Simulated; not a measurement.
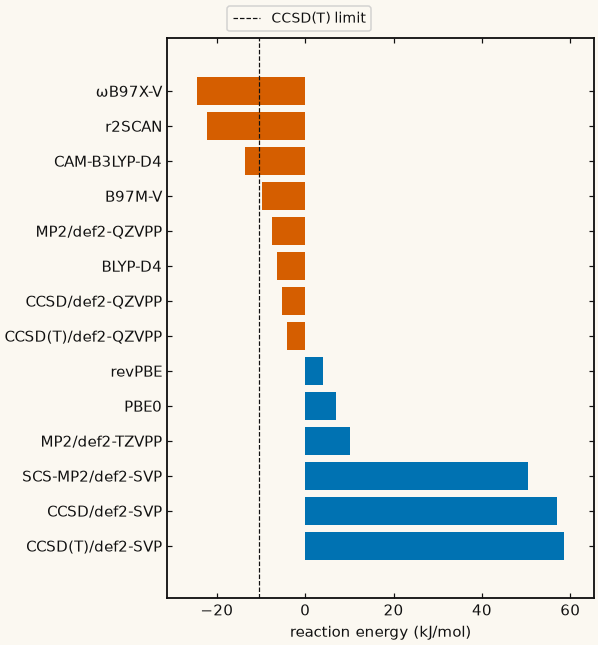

Electronic reaction energy of K₂ ([K][K]) + H₂S (S) → KHS ([SH][K]) + KH ([KH]) (SMILES in brackets) at several levels (functionals in def2-TZVPP unless a basis is named), isolated molecules at PBE0-D4 triple-zeta geometries, minima by their frequencies, no zero-point or thermal terms. The line is frozen-core CCSD(T) at the basis limit (MP2 extrapolated from triple and quadruple zeta, plus CCSD(T) less MP2 in a smaller set). No dispersion term is added to r2SCAN, revPBE and PBE0. The distance of MP2/def2-QZVPP, CCSD/def2-QZVPP, CCSD(T)/def2-QZVPP, MP2/def2-TZVPP, SCS-MP2/def2-SVP, CCSD/def2-SVP and CCSD(T)/def2-SVP to the limit includes basis error. The limit lies 26.0 kJ/mol from CCSD(T)/def2-TZVPP, so the line itself is uncertain by a part of that.

**What do zero-point energy and temperature add?**

Zero-point change −15.3 kJ/mol; at 298.15 K and 1 bar the CCSD(T) limit plus thermal terms gives an enthalpy of reaction of −25.3 and a free energy of −28.4 kJ/mol (harmonic PBE0-D4 modes, ideal gas).

**Give the values.**

```tsv
level	kJ/mol	less CCSD(T) limit
ωB97X-V	−24.5	−14.0
r2SCAN	−22.1	−11.6
CAM-B3LYP-D4	−13.7	−3.2
B97M-V	−9.8	0.7
MP2/def2-QZVPP	−7.6	2.9
BLYP-D4	−6.4	4.1
CCSD/def2-QZVPP	−5.4	5.1
CCSD(T)/def2-QZVPP	−4.2	6.3
revPBE	4.1	14.6
PBE0	6.9	17.4
MP2/def2-TZVPP	10.1	20.6
SCS-MP2/def2-SVP	50.4	60.9
CCSD/def2-SVP	56.9	67.4
CCSD(T)/def2-SVP	58.7	69.1
CCSD(T) limit	−10.5	0.0
```

Caveats: no scalar relativity up to krypton; outer-core shells are correlated without core-valence functions, which makes the correlated values less sure.
